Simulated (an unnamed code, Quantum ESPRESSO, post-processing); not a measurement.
# K(110), 5 layers against a metal electrode, part 4 of 5

Aim: potential against charge for K(110), 5 layers facing a metal electrode, and the capacitance that follows.

Quantum ESPRESSO 7.5; plane-wave DFT, PBE, GBRV ultrasoft pseudopotentials; geometry by the unnamed code with PAW datasets.

So far. Step 8 (Self-consistent run: charge 0.116 e): The electrode's potential over the Fermi level goes from 3.750 to 5.430 eV, the far face's from 2.359 to 2.342 eV. Step 8 (Self-consistent run: charge 0.116 e): Gauss's law asks for a slope of 180.95 q/A = 1.085 eV/Å in the gap; the run gives 1.088.

### Step 9. Potential against charge, and the capacitance

Numbers from this step:

| Property | Result |
| --- | --- |
| mean capacitance (straight-line fit) | 3.232 μF/cm² |
| effective gap ε₀/C | 2.740 Å |

The electrode's potential less the Fermi level by charge of the slab:

```
charge of the slab (1e13 e/cm²)  electrode's potential less the Fermi level (eV)
                          -1.50                                             1.75
                           0.00                                             2.34
                           1.50                                             3.01
                           3.00                                             3.75
                           6.00                                             5.43
```

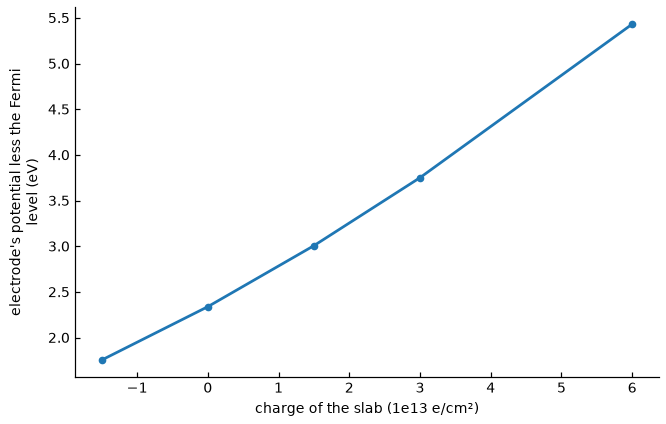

Electrode's potential less the Fermi level against charge of the slab.

The differential capacitance by charge of the slab:

```
charge of the slab (1e13 e/cm²)  differential capacitance (μF/cm²)
                          -0.75                               4.12
                           0.75                               3.60
                           2.25                               3.23
                           4.50                               2.86
```

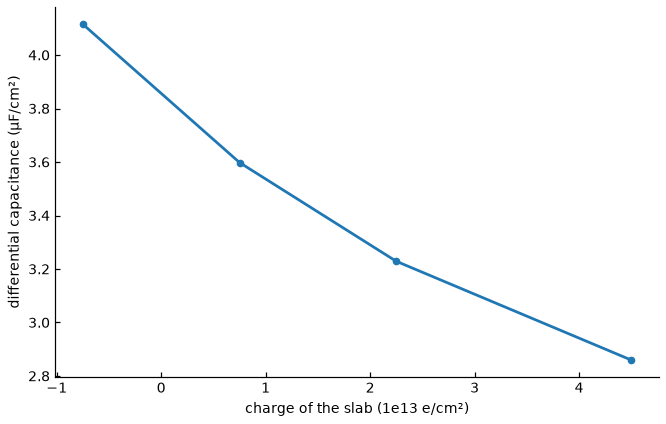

Differential capacitance, plotted against charge of the slab.

### Step 10. SCF with pw.x: constant Fermi level -3.0 eV

GC-SCF turns the question round: the Fermi level is set (gcscf_mu, against the electrode) and the charge is found.

File mu0.in:

```
&control
  prefix = 'mu0'
  outdir = './out'
  pseudo_dir = './pseudo'
  calculation = 'scf'
  tprnfor = .true.
/
&system
  ibrav = 0
  nat = 5
  ntyp = 1
  ecutwfc = 40
  ecutrho = 200
  occupations = 'smearing'
  smearing = 'mv'
  degauss = 0.02
  assume_isolated = 'esm'
  esm_bc = 'bc3'
  lgcscf = .true.
  gcscf_mu = -3.0
  gcscf_conv_thr = 0.001
/
&electrons
  conv_thr = 1e-09
  mixing_beta = 0.2
  electron_maxstep = 160
  mixing_mode = 'TF'
  diagonalization = 'rmm-davidson'
  diago_rmm_conv = .false.
  diago_full_acc = .true.
/
ATOMIC_SPECIES
  K   39.0983  k_pbe_v1.4.uspp.F.UPF
CELL_PARAMETERS angstrom
  3.69816846560000 -2.61500000000000 0.00000000000000
  3.69816846560000 2.61500000000000 0.00000000000000
  0.00000000000000 0.00000000000000 29.79267386240000
ATOMIC_POSITIONS crystal
  K   0.000000000000 0.000000000000 -0.164347012120
  K   0.500000000000 0.500000000000 -0.040216882520
  K   0.000000000000 0.000000000000 0.083913246980
  K   0.500000000000 0.500000000000 0.208043376480
  K   0.000000000000 0.000000000000 0.332173506080
K_POINTS automatic
  6 6 1 0 0 0
```

Launch:

```bash
OMP_NUM_THREADS=1 mpirun -n 4 pw.x -nk 2 -in mu0.in > mu0.out
```

Log:

```text
[banner, memory and clock lines left out]
Program PWSCF v.7.5 starts
[citation notice left out]

[...]
Message from routine iosys:
[...]
Message from routine setup:
[...]
bravais-lattice index     =            0
     lattice parameter (alat)  =       8.5592  a.u.
     unit-cell volume          =    3888.6107 (a.u.)^3
     number of atoms/cell      =            5
     number of atomic types    =            1
     number of electrons       =        45.00
     number of Kohn-Sham states=           28
     kinetic-energy cutoff     =      40.0000  Ry
     charge density cutoff     =     200.0000  Ry
     scf convergence threshold =      1.0E-09
     mixing beta               =       0.2000
     number of iterations used =            8  TF        mixing
     Exchange-correlation=  SLA  PW   PBX  PBC
                           (   1   4   3   4   0   0   0)

     Effective Screening Medium Method
     Boundary Conditions: Vacuum-Slab-Metal
     total charge in unit cell        =   0.0000
     grid points for fit at edges     =        4

     >>>>> Grand-Canonical SCF is activated <<<<<
     Initial Total Charge  =     0.000000 e
     Target Fermi Energy   =    -3.000000 eV
     Thr. of Fermi Energy  =     0.001000 eV
     Wave-shift of Kerker  =     0.400000 bohr^-1
     Wave-shift of Hartree =     1.500000 bohr^-1
     Mixing Rate of Fermi  =     0.050000

[...]
PseudoPot. # 1 for K  read from file:
     ./pseudo/k_pbe_v1.4.uspp.F.UPF
     Pseudo is Ultrasoft + core correction, Zval =  9.0
     Generated by new atomic code, or converted to UPF format
     Using radial grid of  841 points,  6 beta functions with:
                l(1) =   0
                l(2) =   0
                l(3) =   1
                l(4) =   1
                l(5) =   2
                l(6) =   2
     Q(r) pseudized with  6 coefficients,  rinner =    1.500   1.500   1.500
                                                       1.500   1.500

     atomic species   valence    mass     pseudopotential
     K                 9.00    39.09830     K ( 1.00)

      4 Sym. Ops. (no inversion) found

[...]
number of k points=    13  Marzari-Vanderbilt smearing, width (Ry)=  0.0200
[...]
Dense  grid:   185817 G-vectors     FFT dimensions: (  40,  40, 256)

     Smooth grid:   132805 G-vectors     FFT dimensions: (  36,  36, 240)

     Initial potential from superposition of free atoms

     starting charge      42.4829, renormalised to      45.0000

     negative rho (up, down):  1.650E-04 0.000E+00
     Starting wfcs are   40 randomized atomic wfcs

     Self-consistent Calculation

     iteration #  1     ecut=    40.00 Ry     beta= 0.20
     Davidson diagonalization with overlap
     ethr =  1.00E-05,  avg # of iterations =108.7

     negative rho (up, down):  3.310E-04 0.000E+00

     total energy              =    -285.25625501 Ry
     estimated scf accuracy    <       0.43692798 Ry

     total charge of GC-SCF    =       0.01229791 e
     the Fermi energy          =      -1.26356293 eV
                        (error :       1.73643707 eV)

     iteration #  2     ecut=    40.00 Ry     beta= 0.20
[...]
negative rho (up, down):  1.397E-03 0.000E+00

[...]
total energy              =    -284.66101920 Ry
     estimated scf accuracy    <       0.26935057 Ry

     total charge of GC-SCF    =       0.02494671 e
     the Fermi energy          =      -2.47008852 eV
                        (error :       0.52991148 eV)

     iteration #  3     ecut=    40.00 Ry     beta= 0.20
     RMM-DIIS diagonalization
     c_bands:  4 eigenvalues not converged
     c_bands:  4 eigenvalues not converged
     c_bands:  4 eigenvalues not converged
     c_bands:  6 eigenvalues not converged
     c_bands:  4 eigenvalues not converged
     c_bands:  5 eigenvalues not converged
     c_bands:  4 eigenvalues not converged
[...]
negative rho (up, down):  1.747E-03 0.000E+00

[...]
total energy              =    -284.86780423 Ry
     estimated scf accuracy    <       0.07889140 Ry

     total charge of GC-SCF    =       0.03224345 e
     the Fermi energy          =      -0.80560101 eV
                        (error :       2.19439899 eV)

     iteration #  4     ecut=    40.00 Ry     beta= 0.20
     RMM-DIIS diagonalization
     c_bands:  2 eigenvalues not converged
     c_bands:  3 eigenvalues not converged
     c_bands:  2 eigenvalues not converged
     c_bands:  2 eigenvalues not converged
     c_bands:  1 eigenvalues not converged
[...]
negative rho (up, down):  1.517E-03 0.000E+00

[...]
total energy              =    -284.91103405 Ry
     estimated scf accuracy    <       0.03202300 Ry

     total charge of GC-SCF    =       0.03196952 e
     the Fermi energy          =      -2.59614144 eV
                        (error :       0.40385856 eV)

     iteration #  5     ecut=    40.00 Ry     beta= 0.20
[...]
negative rho (up, down):  9.420E-04 0.000E+00

[...]
total energy              =    -284.88655425 Ry
     estimated scf accuracy    <       0.01884669 Ry

     total charge of GC-SCF    =       0.03050171 e
     the Fermi energy          =      -2.97169330 eV
                        (error :       0.02830670 eV)

     iteration #  6     ecut=    40.00 Ry     beta= 0.20
     RMM-DIIS diagonalization
     c_bands:  3 eigenvalues not converged
     c_bands:  2 eigenvalues not converged
     c_bands:  4 eigenvalues not converged
     c_bands:  4 eigenvalues not converged
     c_bands:  3 eigenvalues not converged
     c_bands:  4 eigenvalues not converged
     c_bands:  5 eigenvalues not converged
[...]
negative rho (up, down):  1.157E-03 0.000E+00

[...]
total energy              =    -285.00994971 Ry
     estimated scf accuracy    <       0.04570296 Ry

     total charge of GC-SCF    =       0.02814754 e
     the Fermi energy          =      -4.09945223 eV
                        (error :       1.09945223 eV)

[...]
iteration # 28     ecut=    40.00 Ry     beta= 0.20
     RMM-DIIS diagonalization
     c_bands:  1 eigenvalues not converged
[...]
negative rho (up, down):  1.970E-06 0.000E+00

[...]
total energy              =    -284.92649563 Ry
     estimated scf accuracy    <          6.1E-09 Ry

     total charge of GC-SCF    =       0.02893362 e
     the Fermi energy          =      -3.00018928 eV
                        (error :       0.00018928 eV)

     iteration # 29     ecut=    40.00 Ry     beta= 0.20
     RMM-DIIS diagonalization
     c_bands:  1 eigenvalues not converged
     c_bands:  1 eigenvalues not converged
     c_bands:  1 eigenvalues not converged
[...]
negative rho (up, down):  1.597E-06 0.000E+00

[...]
total energy              =    -284.92648144 Ry
     estimated scf accuracy    <          2.9E-09 Ry

     total charge of GC-SCF    =       0.02893363 e
     the Fermi energy          =      -3.00009541 eV
                        (error :       0.00009541 eV)

     iteration # 30     ecut=    40.00 Ry     beta= 0.20
[...]
c_bands:  1 eigenvalues not converged
     c_bands:  1 eigenvalues not converged
[...]
negative rho (up, down):  1.499E-06 0.000E+00

[...]
total energy              =    -284.92647681 Ry
     estimated scf accuracy    <          1.2E-09 Ry

     total charge of GC-SCF    =       0.02892996 e
     the Fermi energy          =      -3.00023965 eV
                        (error :       0.00023965 eV)

     iteration # 31     ecut=    40.00 Ry     beta= 0.20
     RMM-DIIS diagonalization
     c_bands:  1 eigenvalues not converged
     c_bands:  2 eigenvalues not converged
[...]
negative rho (up, down):  4.899E-06 0.000E+00

[...]
End of self-consistent calculation

          k = 0.0000 0.0000 0.0000 ( 16627 PWs)   bands (ev):

   -35.3770 -35.3592 -35.1580 -35.1577 -35.1404 -18.8680 -18.8514 -18.8182
   -18.8130 -18.8004 -18.7952 -18.6528 -18.6324 -18.6181 -18.6144 -18.6020
   -18.6014 -18.5986 -18.5930 -18.5836  -5.1423  -4.8868  -4.4453  -3.8557
    -3.1714  -2.3360  -1.8204  -1.1610

          k = 0.1021 0.1443 0.0000 ( 16643 PWs)   bands (ev):

   -35.3765 -35.3586 -35.1574 -35.1571 -35.1398 -18.8664 -18.8497 -18.8294
   -18.8158 -18.8117 -18.7980 -18.6494 -18.6346 -18.6253 -18.6243 -18.6076
   -18.6067 -18.6002 -18.5981 -18.5879  -4.8808  -4.6296  -4.1940  -3.6104
    -2.9314  -2.1844  -1.6268  -1.0073

[...]
the Fermi energy is    -3.0002 ev

!    total energy              =    -284.92650424 Ry
     estimated scf accuracy    <          9.7E-10 Ry

!    total charge of GC-SCF    =       0.02888350 e
     smearing contrib. (-TS)   =      -0.00319456 Ry
     internal energy E=F+TS    =    -284.92330968 Ry

     The total energy is F=E-TS. E is the sum of the following terms:
     one-electron contribution =  -13225.76413510 Ry
     hartree contribution      =    6606.63083648 Ry
     xc contribution           =     -44.80646876 Ry
     ewald contribution        =    6379.02282640 Ry
     pot.stat. contrib. (-muN) =      -0.00636869 Ry

     convergence has been achieved in  31 iterations

     negative rho (up, down):  4.899E-06 0.000E+00

     Forces acting on atoms (cartesian axes, Ry/au):

     atom    1 type  1   force =     0.00000000    0.00000000   -0.00030188
     atom    2 type  1   force =     0.00000000    0.00000000   -0.00041457
     atom    3 type  1   force =     0.00000000    0.00000000   -0.00017947
     atom    4 type  1   force =     0.00000000    0.00000000    0.00026423
     atom    5 type  1   force =     0.00000000    0.00000000   -0.00002070

     Total force =     0.000605     Total SCF correction =     0.000210
     SCF correction compared to forces is large: reduce conv_thr to get better values

[...]
```

Read from the output:

```
Fermi energy                                                   : -3.000 eV
charge found by GC-SCF                                         : 0.02888 e
slope of the potential below                                   : -0.005272 eV/Å
vacuum line at the lower end of the cell, over the Fermi level : 2.379 eV
slope of the potential above                                   : 0.2800 eV/Å
vacuum line at the upper end of the cell, over the Fermi level : 3.003 eV
```

The potential energy, planar mean oscillates, so the rows of the table below give means over windows of 3.72 Å about each position, cut where the curve ends. Its maxima inside the range that stand out by 2 % of the span (Å: eV): -3.0: 1.79, 0.7: 1.79, 4.3: 1.79, 8.0: 1.80. Its minima: -4.9: -7.94, -1.2: -7.83, 2.4: -7.75, 6.2: -7.84, 9.9: -7.96.

Electrostatic potential energy of an electron; zero at the Fermi level. Table of potential energy, planar mean by z; means over each step:

```
 z (Å)  potential energy, planar mean (eV)
-13.04                                2.37
 -9.32                                2.32
 -5.60                               -1.27
 -1.88                               -1.24
  1.84                               -1.22
  5.56                               -1.23
  9.28                               -1.32
 13.00                                2.27
```

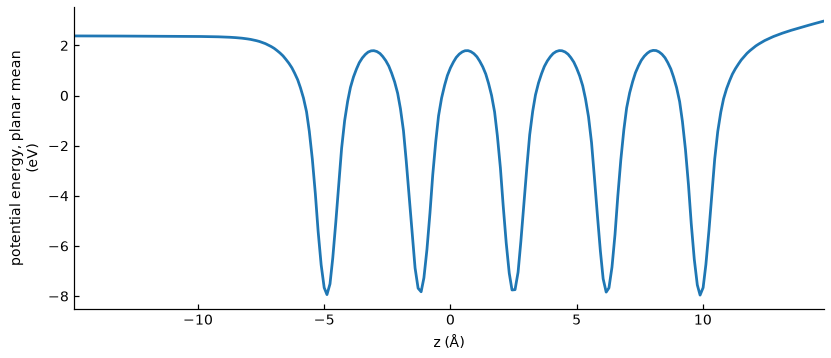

Potential energy, planar mean against z.

Gauss's law asks for a slope of 180.95 q/A = 0.270 eV/Å in the gap; the run gives 0.280.

### Step 11. SCF with pw.x: constant Fermi level -5.5 eV

mu1.in is the input of step 10 with these lines changed:

```diff
@@ -1,3 +1,3 @@
 &control
-  prefix = 'mu0'
+  prefix = 'mu1'
   outdir = './out'
@@ -19,3 +19,3 @@
   lgcscf = .true.
-  gcscf_mu = -3.0
+  gcscf_mu = -5.5
   gcscf_conv_thr = 0.001
```

Launch:

```bash
OMP_NUM_THREADS=1 mpirun -n 4 pw.x -nk 2 -in mu1.in > mu1.out
```

Log:

```text
[banner, memory and clock lines left out]
Program PWSCF v.7.5 starts

          URL

     Message from routine iosys:
     eigenvalues have to be converged: diago_rmm_conv=.TRUE.
     Message from routine setup:
     using ibrav=0 with symmetry is DISCOURAGED, use correct ibrav instead

     bravais-lattice index     =            0
     lattice parameter (alat)  =       8.5592  a.u.
     unit-cell volume          =    3888.6107 (a.u.)^3
     number of atoms/cell      =            5
     number of atomic types    =            1
     number of electrons       =        45.00
     number of Kohn-Sham states=           28
     kinetic-energy cutoff     =      40.0000  Ry
     charge density cutoff     =     200.0000  Ry
     scf convergence threshold =      1.0E-09
     mixing beta               =       0.2000
     number of iterations used =            8  TF        mixing
     Exchange-correlation=  SLA  PW   PBX  PBC
                           (   1   4   3   4   0   0   0)

     Effective Screening Medium Method
     Boundary Conditions: Vacuum-Slab-Metal
     total charge in unit cell        =   0.0000
     grid points for fit at edges     =        4

     >>>>> Grand-Canonical SCF is activated <<<<<
     Initial Total Charge  =     0.000000 e
     Target Fermi Energy   =    -5.500000 eV
     Thr. of Fermi Energy  =     0.001000 eV
     Wave-shift of Kerker  =     0.400000 bohr^-1
     Wave-shift of Hartree =     1.500000 bohr^-1
     Mixing Rate of Fermi  =     0.050000

     celldm(1)=   8.559161  celldm(2)=   0.000000  celldm(3)=   0.000000
     celldm(4)=   0.000000  celldm(5)=   0.000000  celldm(6)=   0.000000

     crystal axes: (cart. coord. in units of alat)
               a(1) = (   0.816497  -0.577350   0.000000 )
               a(2) = (   0.816497   0.577350   0.000000 )
               a(3) = (   0.000000   0.000000   6.577747 )

     reciprocal axes: (cart. coord. in units 2 pi/alat)
               b(1) = (  0.612372 -0.866025  0.000000 )
               b(2) = (  0.612372  0.866025 -0.000000 )
               b(3) = ( -0.000000  0.000000  0.152028 )

     PseudoPot. # 1 for K  read from file:
     ./pseudo/k_pbe_v1.4.uspp.F.UPF
     Pseudo is Ultrasoft + core correction, Zval =  9.0
     Generated by new atomic code, or converted to UPF format
     Using radial grid of  841 points,  6 beta functions with:
                l(1) =   0
                l(2) =   0
                l(3) =   1
                l(4) =   1
                l(5) =   2
                l(6) =   2
     Q(r) pseudized with  6 coefficients,  rinner =    1.500   1.500   1.500
                                                       1.500   1.500

     atomic species   valence    mass     pseudopotential
     K                 9.00    39.09830     K ( 1.00)

      4 Sym. Ops. (no inversion) found

   Cartesian axes

[...]
(error :       4.11143707 eV)

     iteration #  2     ecut=    40.00 Ry     beta= 0.20
     Davidson diagonalization with overlap
     ethr =  1.00E-05,  avg # of iterations =104.5

     negative rho (up, down):  1.451E-03 0.000E+00

     total energy              =    -284.57202349 Ry
     estimated scf accuracy    <       0.27072405 Ry

     total charge of GC-SCF    =       0.04982831 e
     the Fermi energy          =      -3.79090487 eV
                        (error :       1.70909513 eV)

     iteration #  3     ecut=    40.00 Ry     beta= 0.20
     RMM-DIIS diagonalization
     c_bands:  5 eigenvalues not converged
     c_bands:  5 eigenvalues not converged
     c_bands:  7 eigenvalues not converged
     c_bands:  7 eigenvalues not converged
     c_bands:  6 eigenvalues not converged
     c_bands:  6 eigenvalues not converged
     c_bands:  7 eigenvalues not converged
     ethr =  1.00E-05,  avg # of iterations = 28.3

     negative rho (up, down):  1.770E-03 0.000E+00

     total energy              =    -285.13702548 Ry
     estimated scf accuracy    <       0.09180951 Ry

     total charge of GC-SCF    =       0.07019224 e
     the Fermi energy          =      -1.74737692 eV
                        (error :       3.75262308 eV)

     iteration #  4     ecut=    40.00 Ry     beta= 0.20
     RMM-DIIS diagonalization
     c_bands:  3 eigenvalues not converged
     c_bands:  4 eigenvalues not converged
     c_bands:  4 eigenvalues not converged
     c_bands:  4 eigenvalues not converged
     c_bands:  5 eigenvalues not converged
     c_bands:  3 eigenvalues not converged
     c_bands:  4 eigenvalues not converged
     ethr =  1.00E-05,  avg # of iterations = 26.2

     negative rho (up, down):  1.614E-03 0.000E+00

     total energy              =    -284.99259736 Ry
     estimated scf accuracy    <       0.04959146 Ry

     total charge of GC-SCF    =       0.07425014 e
     the Fermi energy          =      -3.93057733 eV
                        (error :       1.56942267 eV)

     iteration #  5     ecut=    40.00 Ry     beta= 0.20
     Davidson diagonalization with overlap
     ethr =  1.00E-05,  avg # of iterations =102.2

     negative rho (up, down):  1.240E-03 0.000E+00

     total energy              =    -284.97108427 Ry
     estimated scf accuracy    <       0.02948482 Ry

     total charge of GC-SCF    =       0.07082556 e
     the Fermi energy          =      -4.64058921 eV
                        (error :       0.85941079 eV)

     iteration #  6     ecut=    40.00 Ry     beta= 0.20
     RMM-DIIS diagonalization
     c_bands:  1 eigenvalues not converged
     c_bands:  2 eigenvalues not converged
     c_bands:  1 eigenvalues not converged
     c_bands:  3 eigenvalues not converged
     ethr =  1.00E-05,  avg # of iterations = 19.7

     negative rho (up, down):  6.407E-04 0.000E+00

     total energy              =    -284.72551849 Ry
     estimated scf accuracy    <       0.01941866 Ry

     total charge of GC-SCF    =       0.08195879 e
     the Fermi energy          =      -4.03352700 eV
                        (error :       1.46647300 eV)

     iteration #  7     ecut=    40.00 Ry     beta= 0.20
     RMM-DIIS diagonalization
     c_bands:  2 eigenvalues not converged
[MPI's abort notice left out]

"abort". This may have caused other processes in the application to be
terminated by signals sent by prterun (as reported here).
```

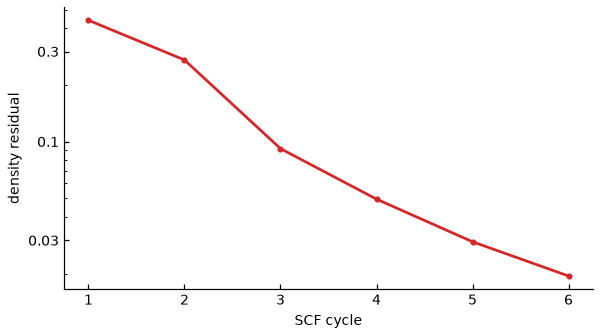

Residual by cycle in this run.

The run ended with an error.

After 6 cycles the residual stands at 0.019.

(Part 4 of 5 ends here.)

[Logs are printed without paths, hosts, clocks, repeated set-up lines and the standing remarks that a program may print on its own settings, such as how far it seeks lower states.]

[Hosts, paths, dates, database ids (printed as entryN), source tags and the programs' standing remarks are cut or masked in the printed files.]

[Maps of the electrostatic potential energy from the unnamed code leave out the sawtooth potential of an applied field or a dipole correction, so their vacuum need not be flat; planar profiles and work functions include it.]
